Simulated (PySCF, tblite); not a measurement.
# C3H9FSi: changes of charge, electronic excitations, EPR parameters

What do calculations give for the changes of charge, electronic excitations, EPR parameters of C3H9FSi (`C[Si](C)(C)F`)?

Computed with tblite 0.8.0 and PySCF 2.14.0 and routines of our own; the level stands in each step. Atoms count from 0.

### 1 The system as given

14 atoms, charge 0, multiplicity 1; geometry from: start built from the parent or by distance geometry.

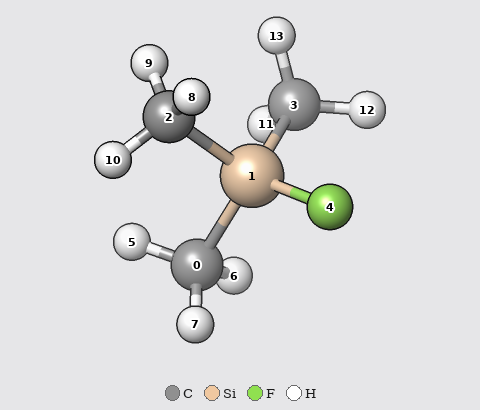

The starting geometry (carbon grey, silicon light orange, fluorine green, hydrogen white).

### 2 Optimising the geometry with GFN2-xTB

Job settings and geometry (Å):

```
{"job": {"kind": "relax", "xc": "GFN2-xTB", "basis": "xTB"}, "charge": 0, "multiplicity": 1}
C     -0.407600     1.593800    -0.495700
Si     0.089900     0.145100     0.523700
C      1.650600    -0.543500    -0.255600
C     -1.252200    -1.127900     0.402000
F      0.441100     0.536200     2.144800
H     -0.124800     1.351400    -1.544400
H     -1.542000     1.624900    -0.416300
H      0.031400     2.557200    -0.161000
H      2.395600    -0.837100     0.480000
H      1.296900    -1.376200    -0.908600
H      2.058500     0.248000    -0.929500
H     -1.934300    -0.820900    -0.403800
H     -1.849800    -1.198600     1.379300
H     -0.854700    -2.153300     0.140600
```

Run with:

```bash
OMP_NUM_THREADS=1 python redox_run.py task.json out
```

The driver reads the jobs from task.json and runs them one after another.

Log:

```text
step      E/eV     max force
  0    -476.11503    2.495
  1    -476.38414    0.791
  2    -476.45303    0.566
  3    -476.48633    0.503
  4    -476.52297    0.325
  5    -476.53564    0.377
  6    -476.56476    0.560
  7    -476.58191    0.410
  8    -476.59222    0.300
  9    -476.59828    0.259
 10    -476.60650    0.282
 11    -476.61710    0.376
 12    -476.62866    0.322
 13    -476.63899    0.240
 14    -476.64864    0.250
 15    -476.66024    0.360
 16    -476.67211    0.385
 17    -476.67893    0.216
 18    -476.68114    0.076
 19    -476.68190    0.082
 20    -476.68245    0.072
 21    -476.68276    0.032
 22    -476.68290    0.029
 23    -476.68301    0.030
 24    -476.68317    0.039
 25    -476.68340    0.048
 26    -476.68366    0.040
 27    -476.68387    0.036
 28    -476.68406    0.036
 29    -476.68431    0.059
 30    -476.68473    0.083
 31    -476.68533    0.082
 32    -476.68602    0.083
 33    -476.68674    0.069
 34    -476.68763    0.106
 35    -476.68893    0.161
 36    -476.69057    0.168
 37    -476.69183    0.099
 38    -476.69248    0.078
 39    -476.69288    0.080
 40    -476.69353    0.103
 41    -476.69500    0.119
 42    -476.69690    0.138
 43    -476.69883    0.114
 44    -476.70002    0.106
 45    -476.70099    0.068
 46    -476.70179    0.083
 47    -476.70269    0.055
 48    -476.70348    0.057
 49    -476.70375    0.055
 50    -476.70440    0.061
 51    -476.70550    0.085
 52    -476.70698    0.115
 53    -476.70866    0.133
 54    -476.71003    0.165
 55    -476.71236    0.079
 56    -476.71385    0.065
 57    -476.71365    0.252
 58    -476.71706    0.135
 59    -476.71842    0.074
 60    -476.71676    0.223
 61    -476.72002    0.041
 62    -476.72053    0.039
 63    -476.72092    0.091
 64    -476.72129    0.039
 65    -476.72149    0.030
 66    -476.72185    0.031
 67    -476.72196    0.025
 68    -476.72203    0.019
 69    -476.72207    0.015
 70    -476.72210    0.013
 71    -476.72213    0.012
 72    -476.72215    0.011
 73    -476.72218    0.011
 74    -476.72221    0.014
 75    -476.72226    0.015
 76    -476.72231    0.014
 77    -476.72234    0.014
 78    -476.72237    0.012
 79    -476.72240    0.012
 80    -476.72244    0.015
 81    -476.72253    0.022
 82    -476.72266    0.030
 83    -476.72284    0.036
 84    -476.72305    0.031
 85    -476.72325    0.026
 86    -476.72336    0.031
 87    -476.72300    0.086
 88    -476.72347    0.022
 89    -476.72351    0.017
 90    -476.72359    0.015
 91    -476.72362    0.016
 92    -476.72372    0.027
 93    -476.72378    0.024
 94    -476.72385    0.013
 95    -476.72387    0.009
```

Relaxation path: (not every step is listed)

```tsv
step	energy from step 0 (eV)	largest force (eV/Å)
0	0.0000	2.4950
1	-0.2691	0.7910
2	-0.3380	0.5662
3	-0.3713	0.5034
4	-0.4079	0.3245
5	-0.4206	0.3767
6	-0.4497	0.5600
7	-0.4669	0.4099
8	-0.4772	0.2997
16	-0.5571	0.3850
24	-0.5681	0.0391
32	-0.5710	0.0832
40	-0.5785	0.1027
48	-0.5885	0.0573
56	-0.5988	0.0650
64	-0.6063	0.0385
72	-0.6071	0.0112
80	-0.6074	0.0153
88	-0.6084	0.0217
90	-0.6086	0.0149
91	-0.6086	0.0157
92	-0.6087	0.0270
93	-0.6087	0.0238
94	-0.6088	0.0131
95	-0.6088	0.0091
```

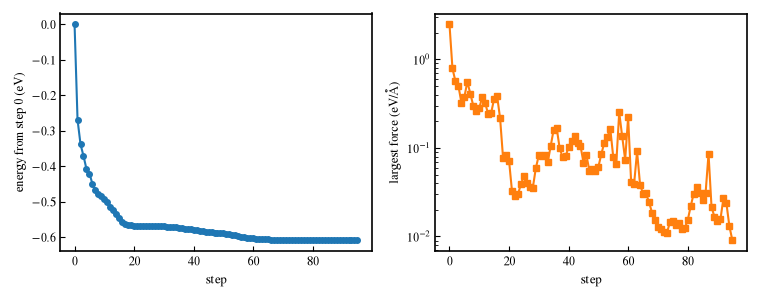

Energy and largest force along the relaxation.

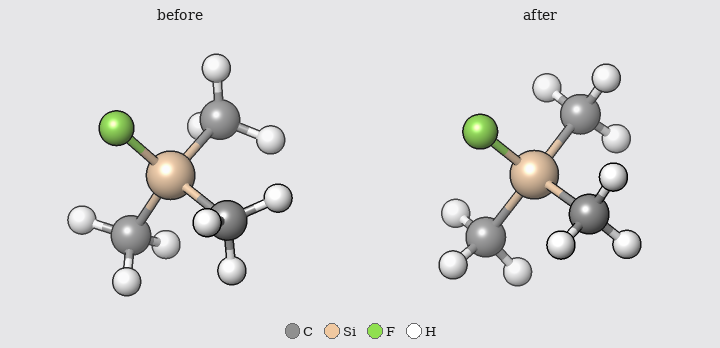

The geometry before (left) and after (right).

Distances of close pairs at the start and the end, largest changes first:

```tsv
bond	before (Å)	after (Å)	change (Å)
Si1–F4	1.704	1.631	-0.073
C3–H12	1.148	1.086	-0.061
C0–Si1	1.840	1.898	+0.058
C0–H6	1.138	1.086	-0.052
C3–H13	1.130	1.086	-0.044
Si1–C3	1.854	1.898	+0.044
C2–H10	1.117	1.086	-0.031
C2–H9	1.116	1.085	-0.031
```

The final coordinates are the input of the step that follows.

### 3 Harmonic vibrations with GFN2-xTB

Job settings and geometry (Å):

```
{"job": {"kind": "ir", "xc": "GFN2-xTB", "basis": "xTB"}, "charge": 0, "multiplicity": 1}
C     -0.521058     1.683006    -0.499685
Si     0.074937     0.108073     0.375277
C      1.712663    -0.546495    -0.324493
C     -1.262729    -1.234897     0.462387
F      0.382879     0.539990     1.917589
H     -0.854625     1.481886    -1.512592
H     -1.350938     2.133308     0.037052
H      0.270288     2.424821    -0.555458
H      2.045991    -1.427194     0.216977
H      1.623952    -0.819070    -1.371095
H      2.496773     0.200658    -0.244794
H     -1.544305    -1.587813    -0.524676
H     -2.160585    -0.864250     0.948823
H     -0.914597    -2.092969     1.030356
```

Log:

```text
mode    cm-1     km/mol
  1      71.9      0.00
  2      86.6      0.03
  3      98.1      0.02
  4     156.3      0.22
  5     157.6      0.26
  6     194.3      1.92
  7     227.2     26.92
  8     227.8     26.95
  9     625.4      6.47
 10     753.1     12.67
 11     753.3     55.78
 12     753.8     13.37
 13     784.6      0.15
 14     798.1      5.76
 15     799.2      4.67
 16     869.6    256.38
 17     870.3    255.83
 18     882.5    308.22
 19    1378.7     24.24
 20    1378.7     24.25
 21    1381.4      8.34
 22    1478.6      0.02
 23    1481.0      0.02
 24    1481.2      0.04
 25    1484.2      0.13
 26    1484.4      0.12
 27    1487.3      3.34
 28    3038.3      7.47
 29    3039.9     12.81
 30    3040.5     24.55
 31    3041.6     23.27
 32    3045.3     32.43
 33    3045.8     25.71
 34    3051.3     12.87
 35    3053.0      7.14
 36    3055.3     63.42
ZPE 296.414  H(298)-E 322.238  G(298)-E 210.597 kJ/mol  S 374.44 J/(mol K)
```

The strongest bands and the atoms that carry them (share of the mass-weighted mode):

```tsv
cm⁻¹	km/mol	atoms
227	26.9	F4 29 %, Si1 23 %, C3 12 %, C2 11 %
228	26.9	F4 29 %, Si1 23 %, C0 13 %
753	55.8	F4 36 %, Si1 23 %
870	256.4	Si1 25 %, H7 18 %, H10 13 %, H6 10 %
870	255.8	Si1 25 %, H13 17 %, H8 13 %, H12 12 %
882	308.2	Si1 23 %, H11 13 %, H9 13 %, H5 13 %
3045	32.4	H7 27 %, H10 25 %, H11 17 %
3055	63.4	H9 54 %, H5 27 %, H11 11 %
```

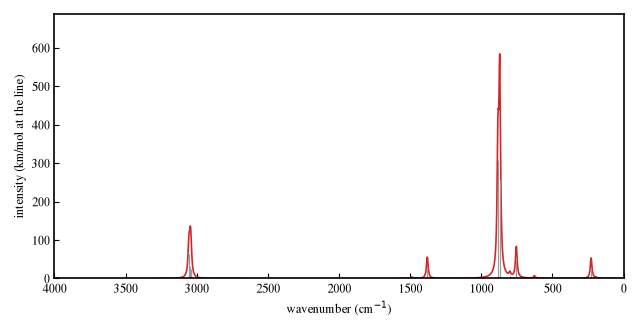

The infrared spectrum from these modes, unscaled. Lines are broadened to a width of 14 cm⁻¹ (Lorentzian).

### 4 Relaxing the molecule at PBE0-D3(BJ)/ma-def2-SVP

The job, as its differences from that of step 3:

```diff
@@ -1,2 +1,2 @@
-{"job": {"kind": "ir", "xc": "GFN2-xTB", "basis": "xTB"}, "charge": 0, "multiplicity": 1}
+{"job": {"xc": "PBE0", "basis": "ma-def2-SVP", "d3": "d3bj", "grid": 1, "kind": "geom"}, "charge": 0, "multiplicity": 1}
 C     -0.521058     1.683006    -0.499685
```

Log:

```text
step   0  E = -508.56557828  max force = 0.016721
step   1  E = -508.56821220  max force = 0.003006
step   2  E = -508.56747920  max force = 0.005662
step   3  E = -508.56822310  max force = 0.003387
step   4  E = -508.56842303  max force = 0.000513
step   5  E = -508.56842490  max force = 0.000351
optimisation converged
```

Run time: 34 s. Hardware: 1 thread of Arm Neoverse V2, shared host; peak memory 0.53 GiB.

Step by step: (the energy doesn't fall at every step)

```tsv
step	energy from step 0 (eV)	largest force component (eV/Å)
0	0.0000	0.8598
1	-0.0717	0.1546
2	-0.0517	0.2912
3	-0.0720	0.1742
4	-0.0774	0.0264
5	-0.0775	0.0180
```

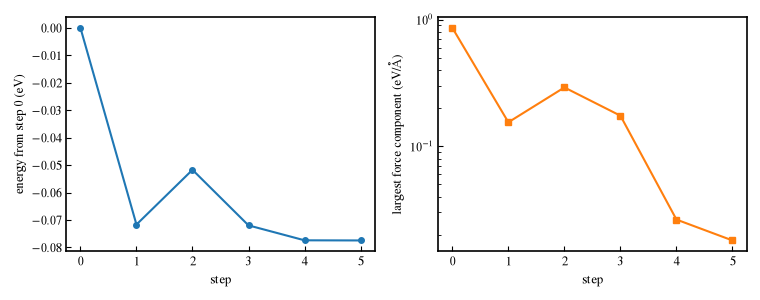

Energy and force, step by step.

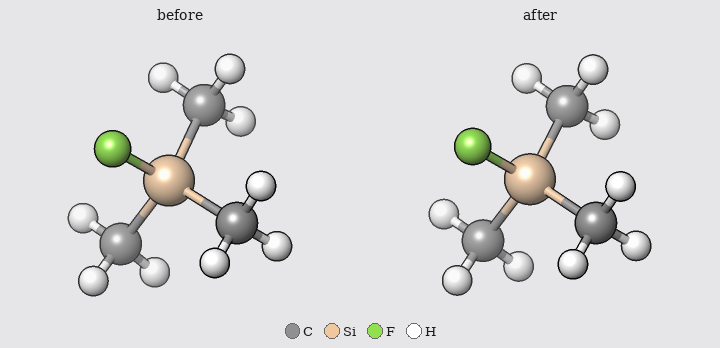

Before and after, at one scale.

Distances of close pairs at the start and the end, largest changes first:

```tsv
bond	before (Å)	after (Å)	change (Å)
Si1–C3	1.898	1.867	-0.031
C0–Si1	1.898	1.867	-0.031
Si1–C2	1.897	1.867	-0.030
Si1–F4	1.631	1.653	+0.022
C2–H9	1.085	1.102	+0.017
C0–H5	1.085	1.102	+0.017
C3–H11	1.085	1.102	+0.016
C2–H10	1.086	1.101	+0.015
```

The next job starts from the end point, and lists it.

```tsv
at the end point	value
point group (found at 0.08 Å tolerance)	C3
rotational constants (GHz, main isotopes)	3.336, 3.330, 3.108
dipole moment (D)	2.22
```

### 5 Harmonic vibrations (C3H9FSi): PBE0-D3(BJ)/ma-def2-SVP

Job settings and geometry (Å):

```
{"job": {"xc": "PBE0", "basis": "ma-def2-SVP", "d3": "d3bj", "grid": 2, "kind": "hessian"}, "charge": 0, "multiplicity": 1}
C     -0.474753     1.656741    -0.494874
Si     0.082926     0.111555     0.392644
C      1.666373    -0.572527    -0.322394
C     -1.261901    -1.181078     0.464862
F      0.407911     0.549847     1.952943
H     -0.755886     1.428870    -1.535572
H     -1.350605     2.100295     0.003389
H      0.324819     2.413135    -0.516914
H      2.000105    -1.462735     0.232742
H      1.528724    -0.861559    -1.376634
H      2.471278     0.177414    -0.279178
H     -1.524946    -1.526992    -0.547653
H     -2.173679    -0.781112     0.934543
H     -0.934031    -2.056184     1.046975
```

Log:

```text
coarse grid: 11552 points
cycle   1  E = -508.4188293102  dE =  5.996e-02  |g| = 6.247e-01  |ddm| = 3.432e+00
cycle   2  E = -508.3740927246  dE =  4.474e-02  |g| = 8.248e-01  |ddm| = 1.156e+00
cycle   3  E = -508.5020002164  dE = -1.279e-01  |g| = 1.032e-01  |ddm| = 6.152e-01
cycle   4  E = -508.5040698067  dE = -2.070e-03  |g| = 1.822e-02  |ddm| = 8.490e-02
cycle   5  E = -508.5041454611  dE = -7.565e-05  |g| = 2.535e-03  |ddm| = 2.009e-02
cycle   6  E = -508.5041469162  dE = -1.455e-06  |g| = 5.607e-04  |ddm| = 4.487e-03
final grid: 105504 points
cycle   7  E = -508.5684257651  dE = -1.739e-05  |g| = 7.015e-03  |ddm| = 3.095e-02
cycle   8  E = -508.5684228272  dE =  2.938e-06  |g| = 7.821e-03  |ddm| = 1.317e-02
cycle   9  E = -508.5684388096  dE = -1.598e-05  |g| = 5.716e-04  |ddm| = 6.866e-03
cycle  10  E = -508.5684388631  dE = -5.347e-08  |g| = 7.110e-05  |ddm| = 4.082e-04
cycle  11  E = -508.5684388639  dE = -8.334e-10  |g| = 1.452e-05  |ddm| = 1.031e-04
cycle  12  E = -508.5684388640  dE = -6.298e-11  |g| = 1.615e-06  |ddm| = 2.526e-05
converged SCF energy = -508.5684388640

mode    cm-1
  1     137.8
  2     157.9
  3     158.5
  4     189.3
  5     190.4
  6     225.1
  7     271.9
  8     272.2
  9     613.6
 10     671.4
 11     690.6
 12     691.5
 13     764.9
 14     765.9
 15     771.3
 16     865.4
 17     865.4
 18     900.5
 19    1266.3
 20    1266.5
 21    1272.4
 22    1417.6
 23    1424.6
 24    1424.6
 25    1431.7
 26    1431.9
 27    1442.3
 28    3056.1
 29    3056.2
 30    3057.7
 31    3159.5
 32    3159.7
 33    3161.6
 34    3166.7
 35    3167.2
 36    3167.4
ZPE 297.473  H(298)-E 321.938  G(298)-E 216.990 kJ/mol  S 352.00 J/(mol K)
```

It took 5.7 min on 1 thread of Arm Neoverse V2, shared host; peak memory 2 GiB.

Zero-point energy 297.47 kJ/mol (xTB gave 296.41).

### 6 Single point (C3H9FSi): wB97X-D3(BJ)/ma-def2-TZVP

Geometry: PBE0-D3(BJ)/ma-def2-SVP.

The job, as its differences from that of step 5:

```diff
@@ -1,2 +1,2 @@
-{"job": {"xc": "PBE0", "basis": "ma-def2-SVP", "d3": "d3bj", "grid": 2, "kind": "hessian"}, "charge": 0, "multiplicity": 1}
+{"job": {"kind": "sp", "xc": "wB97X", "basis": "ma-def2-TZVP", "d3": "d3bj", "grid": 2}, "charge": 0, "multiplicity": 1}
 C     -0.474753     1.656741    -0.494874
```

Log:

```text
coarse grid: 11552 points
cycle   1  E = -509.3318508735  dE =  1.911e-01  |g| = 6.006e-01  |ddm| = 2.444e+00
cycle   2  E = -509.3377536251  dE = -5.903e-03  |g| = 6.707e-01  |ddm| = 6.093e-01
cycle   3  E = -509.3986314585  dE = -6.088e-02  |g| = 5.218e-02  |ddm| = 2.600e-01
cycle   4  E = -509.3991975012  dE = -5.660e-04  |g| = 2.272e-02  |ddm| = 5.071e-02
cycle   5  E = -509.3993207861  dE = -1.233e-04  |g| = 3.250e-03  |ddm| = 1.893e-02
cycle   6  E = -509.3993235881  dE = -2.802e-06  |g| = 6.392e-04  |ddm| = 4.053e-03
final grid: 105504 points
cycle   7  E = -509.3915020976  dE = -4.629e-05  |g| = 7.140e-03  |ddm| = 3.512e-02
cycle   8  E = -509.3915020589  dE =  3.873e-08  |g| = 7.411e-03  |ddm| = 6.278e-03
cycle   9  E = -509.3915091223  dE = -7.063e-06  |g| = 5.239e-04  |ddm| = 2.702e-03
cycle  10  E = -509.3915091698  dE = -4.744e-08  |g| = 1.728e-04  |ddm| = 4.304e-04
cycle  11  E = -509.3915091780  dE = -8.256e-09  |g| = 2.743e-05  |ddm| = 1.736e-04
converged SCF energy = -509.3915091780
```

Wall time 12 s (1 thread of Arm Neoverse V2, shared host); peak memory 1 GiB.

### 7 Single point (C₃H₉FSi+ (doublet)): wB97X-D3(BJ)/ma-def2-TZVP

Geometry: PBE0-D3(BJ)/ma-def2-SVP, that of another charge or spin state.

The job, as its differences from that of step 6:

```diff
@@ -1,2 +1,2 @@
-{"job": {"kind": "sp", "xc": "wB97X", "basis": "ma-def2-TZVP", "d3": "d3bj", "grid": 2}, "charge": 0, "multiplicity": 1}
+{"job": {"kind": "sp", "xc": "wB97X", "basis": "ma-def2-TZVP", "d3": "d3bj", "grid": 2}, "charge": 1, "multiplicity": 2}
 C     -0.474753     1.656741    -0.494874
```

Log:

```text
final grid: 105504 points
cycle   1  E = -508.9720165509  dE = -2.860e-02  |g| = 1.767e-01  |ddm| = 3.487e-01
cycle   2  E = -508.9804456201  dE = -8.429e-03  |g| = 1.217e-01  |ddm| = 1.880e-01
cycle   3  E = -508.9874780414  dE = -7.032e-03  |g| = 1.755e-02  |ddm| = 7.544e-02
cycle   4  E = -508.9876127827  dE = -1.347e-04  |g| = 7.095e-03  |ddm| = 1.109e-02
cycle   5  E = -508.9876731316  dE = -6.035e-05  |g| = 2.929e-03  |ddm| = 1.163e-02
cycle   6  E = -508.9876853648  dE = -1.223e-05  |g| = 1.092e-03  |ddm| = 4.263e-03
cycle   7  E = -508.9876897355  dE = -4.371e-06  |g| = 5.976e-04  |ddm| = 2.935e-03
cycle   8  E = -508.9876907203  dE = -9.848e-07  |g| = 2.982e-04  |ddm| = 1.290e-03
cycle   9  E = -508.9876911607  dE = -4.404e-07  |g| = 2.029e-04  |ddm| = 1.002e-03
cycle  10  E = -508.9876913239  dE = -1.632e-07  |g| = 1.476e-04  |ddm| = 4.969e-04
cycle  11  E = -508.9876915053  dE = -1.814e-07  |g| = 1.443e-04  |ddm| = 6.058e-04
cycle  12  E = -508.9876916375  dE = -1.322e-07  |g| = 1.376e-04  |ddm| = 4.429e-04
cycle  13  E = -508.9876918448  dE = -2.073e-07  |g| = 1.361e-04  |ddm| = 6.966e-04
cycle  14  E = -508.9876920354  dE = -1.906e-07  |g| = 1.358e-04  |ddm| = 6.374e-04
cycle  15  E = -508.9876921067  dE = -7.130e-08  |g| = 1.343e-04  |ddm| = 2.415e-04
cycle  16  E = -508.9876920144  dE =  9.229e-08  |g| = 1.342e-04  |ddm| = 3.112e-04
cycle  17  E = -508.9876927579  dE = -7.435e-07  |g| = 1.311e-04  |ddm| = 2.495e-03
cycle  18  E = -508.9876949540  dE = -2.196e-06  |g| = 1.337e-04  |ddm| = 7.436e-03
cycle  19  E = -508.9876978056  dE = -2.852e-06  |g| = 1.722e-04  |ddm| = 9.912e-03
cycle  20  E = -508.9876953161  dE =  2.490e-06  |g| = 1.337e-04  |ddm| = 8.672e-03
cycle  21  E = -508.9876955369  dE = -2.208e-07  |g| = 1.513e-04  |ddm| = 7.609e-04
cycle  22  E = -508.9876974398  dE = -1.903e-06  |g| = 1.418e-04  |ddm| = 6.611e-03
cycle  23  E = -508.9877036758  dE = -6.236e-06  |g| = 5.556e-04  |ddm| = 2.356e-02
cycle  24  E = -508.9876965241  dE =  7.152e-06  |g| = 1.238e-04  |ddm| = 2.675e-02
cycle  25  E = -508.9877025598  dE = -6.036e-06  |g| = 4.291e-04  |ddm| = 2.216e-02
cycle  26  E = -508.9876936588  dE =  8.901e-06  |g| = 1.514e-04  |ddm| = 3.194e-02
cycle  27  E = -508.9876906825  dE =  2.976e-06  |g| = 2.105e-04  |ddm| = 9.892e-03
cycle  28  E = -508.9876865577  dE =  4.125e-06  |g| = 4.281e-04  |ddm| = 1.323e-02
cycle  29  E = -508.9876971661  dE = -1.061e-05  |g| = 1.012e-03  |ddm| = 3.758e-02
cycle  30  E = -508.9876962205  dE =  9.456e-07  |g| = 5.960e-03  |ddm| = 1.158e-01
cycle  31  E = -508.9876957273  dE =  4.932e-07  |g| = 6.027e-03  |ddm| = 5.717e-04
cycle  32  E = -508.9877133686  dE = -1.764e-05  |g| = 1.995e-03  |ddm| = 3.641e-02
cycle  33  E = -508.9877141424  dE = -7.738e-07  |g| = 6.778e-04  |ddm| = 9.862e-03
cycle  34  E = -508.9877134034  dE =  7.390e-07  |g| = 3.102e-03  |ddm| = 4.610e-02
cycle  35  E = -508.9877178157  dE = -4.412e-06  |g| = 1.757e-03  |ddm| = 2.373e-03
cycle  36  E = -508.9877196391  dE = -1.823e-06  |g| = 1.217e-04  |ddm| = 4.330e-03
cycle  37  E = -508.9877202159  dE = -5.768e-07  |g| = 1.448e-04  |ddm| = 1.239e-02
cycle  38  E = -508.9877203346  dE = -1.187e-07  |g| = 2.142e-04  |ddm| = 6.321e-03
cycle  39  E = -508.9877203909  dE = -5.628e-08  |g| = 9.935e-06  |ddm| = 3.077e-03
cycle  40  E = -508.9877203860  dE =  4.863e-09  |g| = 6.323e-05  |ddm| = 4.869e-04
converged SCF energy = -508.9877203860
```

Wall time 77 s (1 thread of Arm Neoverse V2, shared host); peak memory 1.2 GiB.

[end of part 1 of 4]
